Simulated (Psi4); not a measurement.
**SiPH3Cl (SMILES [PH][SiH2]Cl): a first try and a second**

Wanted: the energy of SiPH3Cl, UB1B95/aug-cc-pCVDZ (DKH2, density fitting).

The calculation is run with Psi4 1.11.

3 further runs of the same task are left out: 1 that didn't finish, 2 set aside as unsound or not needed.

## Step 1: The molecule

SiPH3Cl: 6 atoms, total charge 0, spin state doublet. SMILES: `[PH][SiH2]Cl`. The shape is that of a GFN2-xTB optimisation. This is one conformer, not always the lowest.

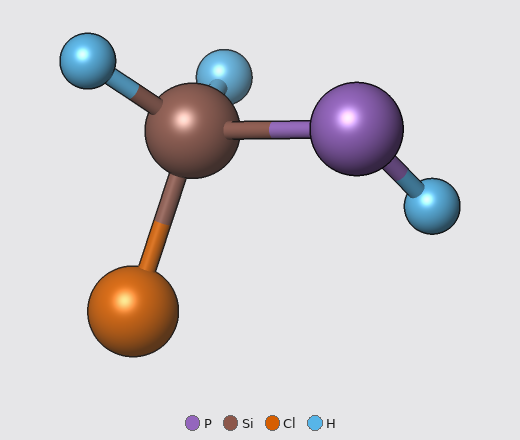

The structure, seen from a chosen angle (phosphorus purple, silicon brown, chlorine orange, hydrogen blue).

## Step 2: Try one

input.json reads:

```json
{
  "schema_name": "qcschema_input",
  "schema_version": 1,
  "molecule": {
    "schema_name": "qcschema_molecule",
    "schema_version": 2,
    "symbols": ["P", "Si", "Cl", "H", "H", "H"],
    "geometry": [-2.53172278, -2.20143645, -0.31205047, 0.8894374, 0.10195072, 0.53658773, -0.0089762, 3.82361515, 0.75572037, -3.0649468, -0.93386486, -2.55528767, 2.83549626, -0.11567014, -1.41391198, 1.88073103, -0.67457553, 2.98894202],
    "molecular_charge": 0,
    "molecular_multiplicity": 2
  },
  "driver": "energy",
  "model": {
    "method": "b1b95",
    "basis": "aug-cc-pCVDZ"
  },
  "keywords": {
    "reference": "uks",
    "scf_type": "disk_df",
    "maxiter": 5,
    "fail_on_maxiter": false,
    "relativistic": "dkh",
    "dkh_order": 2
  }
}
```

Started as:

```bash
$ psi4 --qcschema input.json -n 1 --memory 1600MB
```

stdout:

```text
Psi4 1.11 release

Relativistic analytic gradients are not implemented yet, re-routing to finite differences.

   => Loading Basis Set <=

    Name: AUG-CC-PCVDZ
    Role: ORBITAL
    Keyword: BASIS

         ---------------------------------------------------------
                                   SCF
                              UKS Reference
                        1 Threads,   1525 MiB Core
         ---------------------------------------------------------

  ==> Geometry <==

    Molecular point group: c1
    Full point group: C1

    Geometry (in Bohr), charge = 0, multiplicity = 2:

[... 152 lines left out ...]
   @DF-UKS iter SAD: -1095.08178474907209   -1.09508e+03   0.00000e+00
[... 2 lines left out ...]
   @DF-UKS iter   3: -1095.43566831193834   -3.27341e-02   4.49244e-04 DIIS/ADIIS
[... 3 lines left out ...]
PsiException: Could not converge SCF iterations in 5 iterations.
[... 1 line left out ...]
  Energy and/or wave function did not converge, but proceeding anyway.
[... 9 lines left out ...]
   @S^2 Expected:                7.500000000E-01
[... 2 lines left out ...]
   @S   Observed:                5.000000000E-01
[... 48 lines left out ...]
    Nuclear Repulsion Energy =            183.6982006232889830
[... 2 lines left out ...]
    DFT Exchange-Correlation Energy =     -53.8228623297077533
[... 2 lines left out ...]
    Total Energy =                      -1095.4376798694934223
[... 10 lines left out ...]
Computation Completed

Properties will be evaluated at   0.000000,   0.000000,   0.000000 [a0]

Properties computed using the SCF density matrix

 Multipole Moments:

 ------------------------------------------------------------------------------------
     Multipole            Electronic (a.u.)      Nuclear  (a.u.)        Total (a.u.)
 ------------------------------------------------------------------------------------

 L = 1.  Multiply by 2.5417464519 to convert [e a0] to [Debye]
 Dipole X            :         -2.2058766            2.3509159            0.1450393
 Dipole Y            :          1.6771840           -1.9978231           -0.3206391
 Dipole Z            :          0.6769708           -0.8620916           -0.1851208
 Magnitude           :                                                    0.3976374

 ------------------------------------------------------------------------------------

	total time  =         11 seconds =       0.18 minutes

    Psi4 run time: 0:00:11.44
```

Run time: 13 s. Hardware: 1 thread of Intel Xeon 6975P-C (Granite Rapids), shared host; peak memory 1.4 GiB.

## Step 3: Diagnosis

The SCF stopped at its cap without converging, and the program went on all the same: the numbers that follow in the log rest on unconverged orbitals.

The telling line is `Energy and/or wave function did not converge, but proceeding anyway.`. The fault: the iteration cap is too low for convergence. The sound input differs in these keys, not all of which need be the cause: iteration cap at its default in place of 5; fail on maxiter at its default in place of no.

## Step 4: The mended input

clh3psi.json reads:

```json
{
 "schema_name": "qcschema_input",
 "schema_version": 1,
 "molecule": {
  "schema_name": "qcschema_molecule",
  "schema_version": 2,
  "symbols": ["P", "Si", "Cl", "H", "H", "H"],
  "geometry": [-2.53172278, -2.20143645, -0.31205047, 0.8894374, 0.10195072, 0.53658773, -0.0089762, 3.82361515, 0.75572037, -3.0649468, -0.93386486, -2.55528767, 2.83549626, -0.11567014, -1.41391198, 1.88073103, -0.67457553, 2.98894202],
  "molecular_charge": 0,
  "molecular_multiplicity": 2
 },
 "driver": "energy",
 "model": {
  "method": "b1b95",
  "basis": "aug-cc-pCVDZ"
 },
 "keywords": {
  "reference": "uks",
  "scf_type": "disk_df",
  "relativistic": "dkh",
  "dkh_order": 2
 }
}
```

Started as:

```bash
$ psi4 --qcschema clh3psi.json -n 1 --memory 1600MB
```

stdout:

```text
[...]
  Running in c1 symmetry.
[...]
  Nuclear repulsion =  183.698200623288983
[...]
  Multiplicity = 2
[...]
  Nalpha       = 25
  Nbeta        = 24
[...]
    Number of basis functions: 135
[...]
   @DF-UKS iter   1: -1095.36233826974239   -2.80554e-01   4.37928e-03 DIIS/ADIIS
[...]
   @DF-UKS iter   8: -1095.43769005287982   -1.60231e-07   8.66840e-07 DIIS
[...]
   @S^2 Observed:                7.533935874E-01
[...]
    Orbital Energies [Eh]
    ---------------------
    Alpha Occupied:
       1A   -102.132969     2A    -77.533504     3A    -66.546642
       4A     -9.606427     5A     -7.279675     6A     -7.273879
       7A     -7.273627     8A     -6.678760     9A     -5.414536
      10A     -4.785611    11A     -4.778094    12A     -4.775754
      13A     -3.725069    14A     -3.722063    15A     -3.721395
      16A     -0.865511    17A     -0.671874    18A     -0.548012
      19A     -0.419275    20A     -0.412656    21A     -0.383349
      22A     -0.357244    23A     -0.332858    24A     -0.298493
      25A     -0.270716
    Alpha Virtual:
[...]
  @DF-UKS Final Energy: -1095.43769005287982
   => Energetics <=
    Nuclear Repulsion Energy =            183.6982006232889830
    One-Electron Energy =               -1880.4678280779639863
    Two-Electron Energy =                 655.1563842968075733
    DFT Exchange-Correlation Energy =     -53.8244468950125210
    Empirical Dispersion Energy =           0.0000000000000000
    VV10 Nonlocal Energy =                  0.0000000000000000
    Total Energy =                      -1095.4376900528798160
[...]
 Multipole Moments:
 ------------------------------------------------------------------------------------
     Multipole            Electronic (a.u.)      Nuclear  (a.u.)        Total (a.u.)
 ------------------------------------------------------------------------------------
 L = 1.  Multiply by 2.5417464519 to convert [e a0] to [Debye]
 Dipole X            :         -2.2071280            2.3509159            0.1437879
 Dipole Y            :          1.6794746           -1.9978231           -0.3183485
 Dipole Z            :          0.6783023           -0.8620916           -0.1837892
 Magnitude           :                                                    0.3947141
[...]
```

The result, in JSON:

```text
{
 "driver": "energy",
 "model": {
  "method": "b1b95",
  "basis": "aug-cc-pCVDZ"
 },
 "success": true,
 "return_result": -1095.4376900528798,
 "properties": {
  "calcinfo_nbasis": 135,
  "calcinfo_nmo": 135,
  "calcinfo_nalpha": 25,
  "calcinfo_nbeta": 24,
  "calcinfo_natom": 6,
  "nuclear_repulsion_energy": 183.69820062328898,
  "return_energy": -1095.4376900528798,
  "scf_one_electron_energy": -1880.467828077964,
  "scf_two_electron_energy": 655.1563842968076,
  "scf_xc_energy": -53.82444689501252,
  "scf_dipole_moment": [0.14378787792513226, -0.3183484985391529, -0.18378923242923295],
  "scf_total_energy": -1095.4376900528798,
  "scf_iterations": 8
 }
}
```

Run time: 18 s. Hardware: 1 thread of Intel Xeon 6975P-C (Granite Rapids), shared host; peak memory 1.4 GiB.

## Step 5: Results

Level: UB1B95/aug-cc-pCVDZ (DKH2, density fitting).

| quantity | value |
| --- | --- |
| total energy | -1095.43769 Eh |
| dipole moment | 1.00 D |
| HOMO energy (highest over α and β) | -7.37 eV |
| LUMO energy (lowest over α and β) | -3.78 eV |
| ⟨S²⟩ | 0.753 |
